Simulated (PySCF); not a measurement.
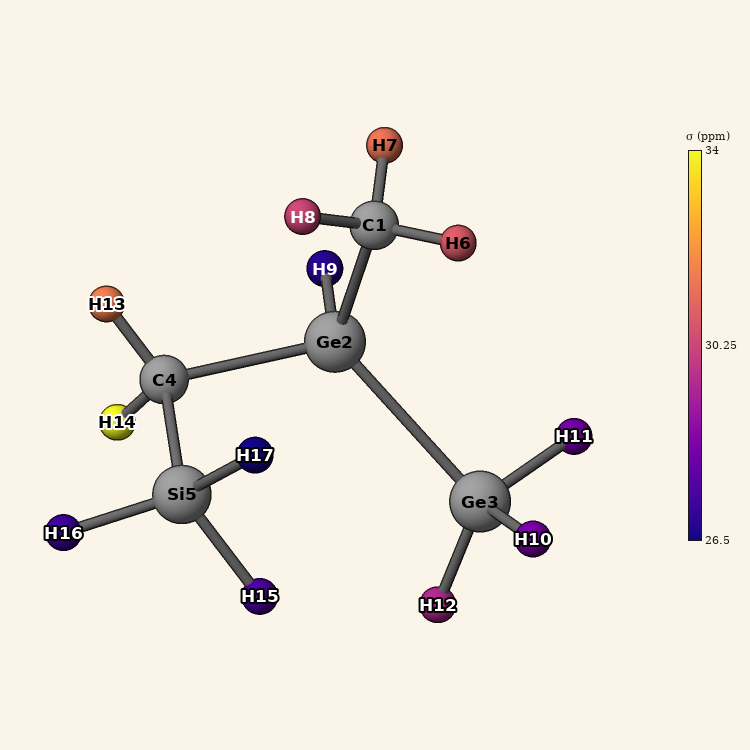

Atoms are coloured by their isotropic NMR shieldings (H only, the others grey). Geometry: a frame of a GFN2-xTB molecular-dynamics simulation, not a minimum. Method: GIAO PBE0/pcSseg-1 NMR shielding, non-relativistic, gas phase (PySCF 2.14.0).

Question: Which H atom is the most shielded (lowest chemical shift)?

Answer: H14 (33.89 ppm).

Question: Which H atom is the least shielded (highest chemical shift)?

Answer: H17 (26.57 ppm).

Question: How wide is the range of H shifts?

Answer: 7.32 ppm.

List the isotropic NMR shieldings of the H atoms.

```tsv
atom	σ (ppm)
H6	30.80
H7	31.41
H8	30.30
H9	26.85
H10	28.32
H11	28.21
H12	29.51
H13	31.65
H14	33.89
H15	27.49
H16	27.21
H17	26.57
```

The PBE0/pcSseg-1 NMR shielding run behind this (17 atoms in its input) took 2.3 min (wall time) on one thread (processor not recorded).
